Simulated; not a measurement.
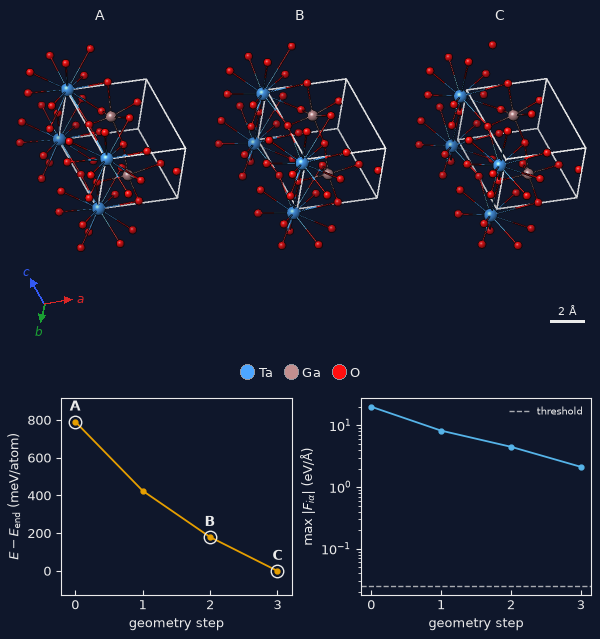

Frames of a relaxation of solid TaGa$_{2}$O$_{6}$ (a generated structure, set up in P1) (coarse preliminary run), marked on the history of the run. Style: ball-and-stick. Shown: the cell of the calculation, reduced to other axes, from a free direction. Lengths and directions refer to the drawn axes.

Level of theory: DFT PBE, scalar-relativistic, plane waves, PAW.

Input file:
```yaml
crystal:
  lattice:
    - [0.0059132643, 3.6839099448, 3.7298429619]
    - [3.7842311736, -0.021336781, 3.7570930072]
    - [3.772670172, 3.6995989884, -0.0097757793]
  atoms:
    - { symbol: Ta, position: [0.0107608818, 0.0040213884, 0.9999395702] }
    - { symbol: Ga, position: [0.7338240928, 0.7014006064, 0.7837223428] }
    - { symbol: Ga, position: [0.2363756115, 0.2340991455, 0.2483484694] }
    - { symbol: O, position: [0.5044984579, 0.0229560192, 1.0141026281] }
    - { symbol: O, position: [0.0184817388, 0.500018604, 0.4831400914] }
    - { symbol: O, position: [0.0316342659, 0.5325708388, 0.966688433] }
    - { symbol: O, position: [0.4983541392, -0.0119429588, 0.4874669945] }
    - { symbol: O, position: [-0.067280556, 1.003361538, 0.5465939536] }
    - { symbol: O, position: [0.5333513681, 0.5135148183, 0.969997517] }
basis:
  ecutwfc: 420
kpoints:
  mp_grid: { grid: [6, 6, 6] }
hamiltonian:
  xc: pbe
scf:
  occupations: { method: gaussian, width: 0.2 }
  lower_state_search: "off"
output:
  forces: true
  stress: true
  eigenvalues: true
relax:
  adjacent_minimum: "off"
  f_tol: 0.025
  max_steps: 60
  cell: { stress_tol: 0.25 }
```

Launched with:
```bash
dft run input.yaml --threads 1 --pin off --max-ram 2048MiB --backend cpu --events-out ev --progress --plain --runs-dir out
```

Describe the path.

The run was cut off at its time limit before the relaxation converged, so the last structure is only a point on the way. Ta1 moves most relative to the cell: 0.59 Å along [−3 0 −2]. Largest moves by element: Ta 0.59 Å, O 0.24 Å, Ga 0.16 Å. Cell: a 5.242 → 5.267 Å (+0.5 %), b 5.284 → 5.288 Å (+0.1 %), c 5.292 → 5.301 Å (+0.2 %), α 91.1° → 90.8°, β 119.2° → 119.0°, γ 119.4° → 120.2°. Volume +0.1 %. Near-neighbour distances that change, for instance: Ta1–O6 2.789 → 3.598 Å, Ta1–O6 (another image) 2.552 → 1.810 Å, Ta1–Ga2 3.441 → 2.826 Å, Ta1–O4 2.679 → 3.153 Å. Among the angles between lasting bonds that change: Ta1–O9–Ta1 173.9° → 156.8°, Ta1–O8–Ga2 97.8° → 81.9°, Ta1–O7–Ta1 172.4° → 160.1°. The space group stays P1 (No. 1). Over 3 geometry steps the energy falls by 791 meV per atom. The largest force component goes from 20 to 2.1 eV/Å. Pressure: 13.79 GPa at the start and 8.01 GPa at the end. From step 0 to 2: Ta1 moves most (0.39 Å), energy −612 meV per atom. From step 2 to 3: Ta1 moves most (0.20 Å), volume +0.2 %, energy −180 meV per atom.

Timing: the PBE cell relaxation behind this (9 atoms in its input) was stopped at its time limit after 7 min of wall time on one thread of Arm Neoverse V1, with a peak memory of 0.64 GiB. The host was shared, so the time is rough. The program was a development build.
